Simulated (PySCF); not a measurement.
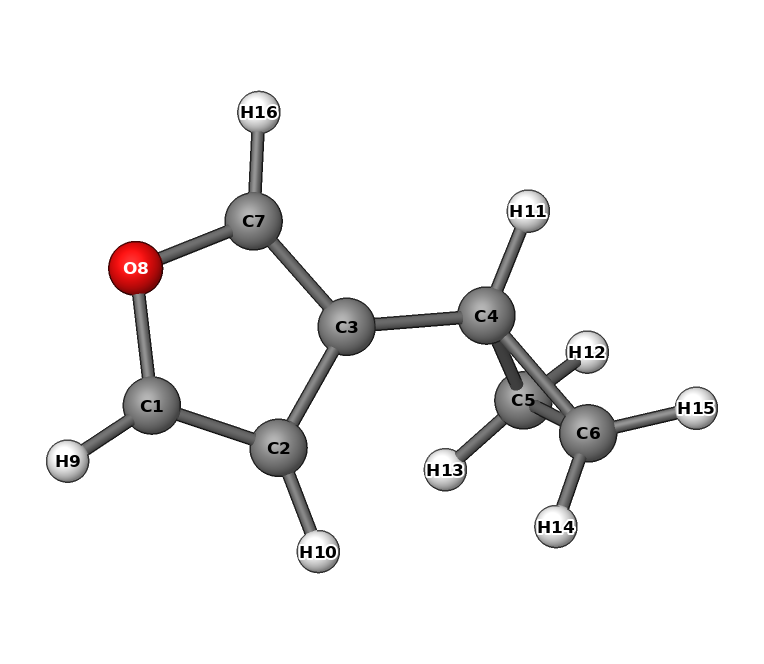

The questions are on isotropic NMR shieldings of the C atoms. Geometry: an image of a reaction path computed with GFN2-xTB, not a minimum. Properties computed with GIAO PBE0/pcSseg-1 NMR shielding, non-relativistic, gas phase (PySCF 2.14.0).

List the isotropic NMR shieldings of the C atoms.

```json
{"atom": "C1", "σ (ppm)": "39.2"}
{"atom": "C2", "σ (ppm)": "74.4"}
{"atom": "C3", "σ (ppm)": "51.6"}
{"atom": "C4", "σ (ppm)": "177.6"}
{"atom": "C5", "σ (ppm)": "174.4"}
{"atom": "C6", "σ (ppm)": "178.7"}
{"atom": "C7", "σ (ppm)": "42.1"}
```

Time and hardware: the PBE0/pcSseg-1 NMR shielding run behind this (16 atoms in its input) took 15 s (wall time) on one thread of AMD EPYC 9R14, with a peak memory of 0.87 GiB. The host was shared, so the time is rough.
